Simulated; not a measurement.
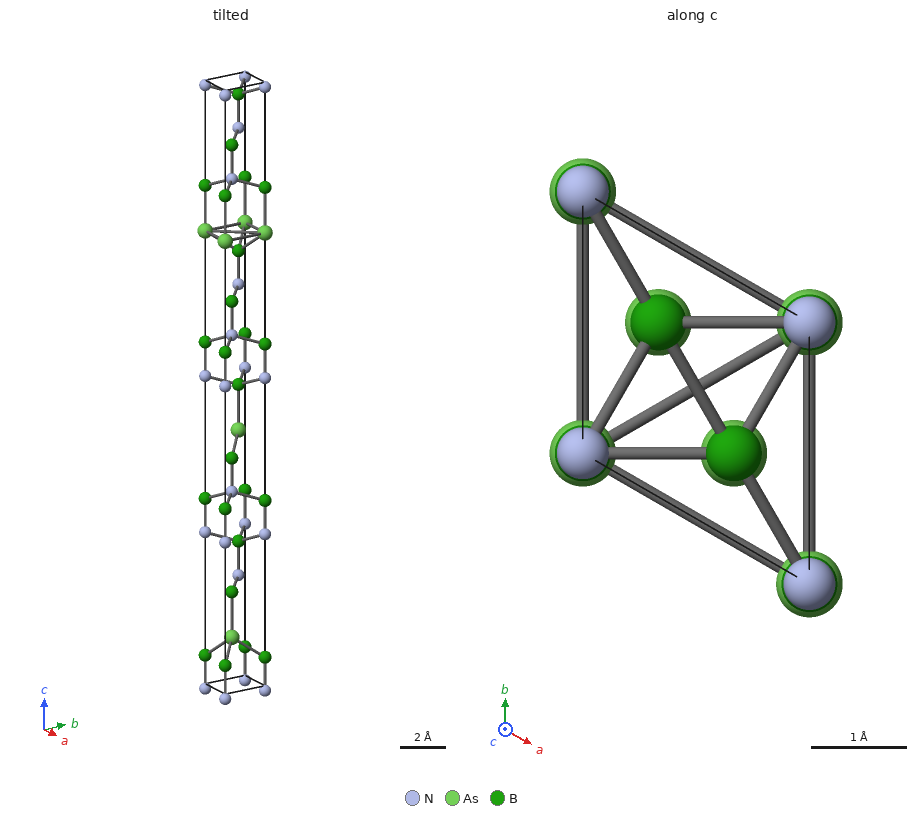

View slightly off an axis and along the c axis, drawn as a ball-and-stick model. The lines enclose the conventional unit cell; boundary atoms appear with their images.

B4AsN3, space group R3m (No. 160), a = 2.754 Å, b = 2.754 Å, c = 27.750 Å, α = 90.00°, β = 90.00°, γ = 120.00°. The structure comes from a structure type filled with these elements by a generator (whether the compound takes this form wasn't checked). Earlier steps of the study, as a rule a relaxation of our own, may have changed the cell and positions, so they can lie some per cent off the listed ones. It was run through an electronic-structure code as a DFT input.

This one geometry was computed with an electronic-structure code (DFT, plane waves, PAW) at three levels of theory: PBE with spin-orbit coupling, r2SCAN and PBE. It was relaxed beforehand with r2SCAN.

> Which level gives the highest pressure at this volume, and what does that say about its equilibrium volume?

Highest: PBE with spin-orbit coupling (3.5 GPa) and PBE (3.5 GPa), which points to the largest equilibrium volume. Lowest, with the smallest volume: r2SCAN (0.0 GPa). Levels within 0.5 GPa of each other can't be told apart.

> How does the band gap change with the level of theory?

All levels give a metal, though semilocal functionals underestimate gaps and can close a small one.

> Collect the results in a table.

| level | cutoff (eV) | k-mesh of the run's cell | gap (eV) | pressure (GPa) |
| --- | --- | --- | --- | --- |
| PBE with spin-orbit coupling | 420 | 10×10×10 | metal | 3.5 |
| r2SCAN | 500 | 10×10×10 | metal | 0.0 |
| PBE | 420 | 10×10×10 | metal | 3.5 |

Gaps are taken on the k-mesh, the band path or extra points of each run.

Timing: 3 timed runs behind this (inputs of 8 atoms) needed 12 to 76 s of wall time each, on 4 threads of AMD EPYC (Zen 3). Among them: PBE band structure, 12 s; r2SCAN single point, 21 s. Launch command: `dft run input.yaml --threads 4 --pin off --max-ram 6451MiB --backend cpu --events-out ev --progress --plain --runs-dir out`. The times give a sense of scale, and aren't a controlled comparison. The hosts were shared with other jobs. The program was a development build.
